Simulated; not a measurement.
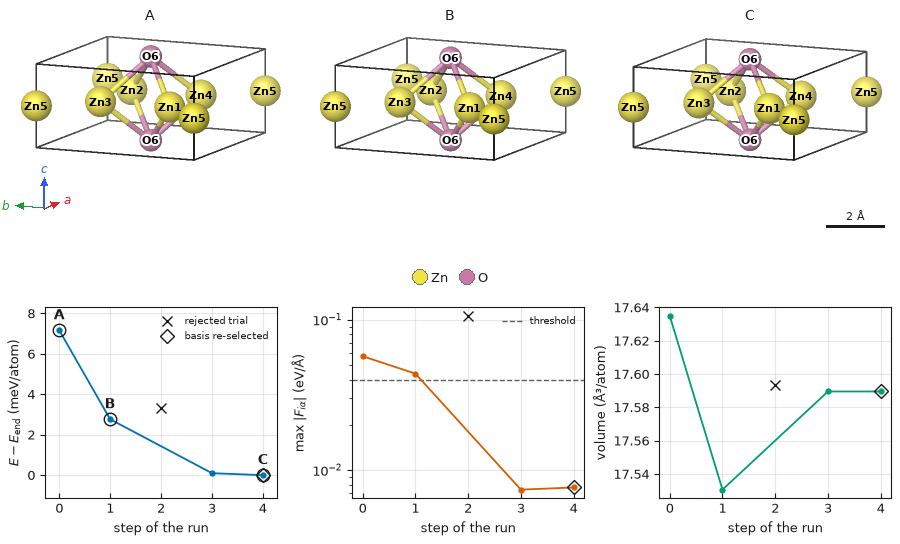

Frames of a relaxation of solid Zn$_{5}$O (a generated structure, set up in P4/mmm) (coarse preliminary run), marked on the history of the run. A ball-and-stick model of the cell of the calculation, seen from a free direction.

Level of theory: DFT PBE, scalar-relativistic, plane waves, PAW.

Input file:
```yaml
crystal:
  lattice:
    - [5.9941773622, 0.0, 0.0]
    - [0.0, 5.9941773622, 0.0]
    - [0.0, 0.0, 2.9448749098]
  atoms:
    - { symbol: Zn, position: [0.2806373505, 0.2806373505, 0.5] }
    - { symbol: Zn, position: [0.7193626495, 0.7193626495, 0.5] }
    - { symbol: Zn, position: [0.2806373505, 0.7193626495, 0.5] }
    - { symbol: Zn, position: [0.7193626495, 0.2806373505, 0.5] }
    - { symbol: Zn, position: [0.0, 0.0, 0.5] }
    - { symbol: O, position: [0.5, 0.5, 0.0] }
basis:
  ecutwfc: 420
kpoints:
  mp_grid: { grid: [4, 4, 6] }
hamiltonian:
  xc: pbe
scf:
  occupations: { method: gaussian, width: 0.1 }
  lower_state_search: "off"
output:
  forces: true
  stress: true
  eigenvalues: true
relax:
  adjacent_minimum: "off"
  f_tol: 0.04
  max_steps: 70
  cell: { stress_tol: 0.4 }
```

Command:
```bash
dft run input.yaml --threads 1 --pin off --max-ram 2560MiB --backend cpu --events-out ev --progress --plain --runs-dir out
```

Q: What happens along the run?

A: The energy falls by 7.2 meV per atom in 2 accepted moves (4 points after the start). Largest force component: 0.057 eV/Å at the start, 0.0077 eV/Å at the end. Pressure: 0.34 GPa at the start and 0.04 GPa at the end. The line search rejected the trial step at point 2 of the run, counted from 0. At 1 point the geometry stayed and the basis and grid were re-selected for the new cell (energy shift of 0.1 meV per atom at most each time). The atoms keep their places relative to the cell (all moves are under 0.005 Å). The volume changes by −0.3 %, with a = b 5.994 → 6.102 Å (+1.8 %), c 2.945 → 2.834 Å (−3.8 %). Among the contacts that change: Zn1–Zn5 2.379 → 2.421 Å, Zn1–O6 2.372 → 2.366 Å. Bond angles that change, for instance: O6–Zn2–O6 76.7° → 73.6°. The space group stays P4/mmm (No. 123). Energy changes below include the shifts from bases selected anew. From step 0 to 1: volume −0.6 %, energy −4.4 meV per atom. From step 1 to 4: volume +0.3 %, energy −2.8 meV per atom.

Limits of the set-up: without a dispersion correction the spacing of layers or molecules that only dispersion holds together is unreliable.

Cost: the PBE cell relaxation behind this (6 atoms in its input) took 83 s on one thread of Intel Xeon at 2.5 GHz (Skylake/Cascade Lake), with a peak memory of 0.44 GiB. The host was shared, so the time is rough. The program was a development build.
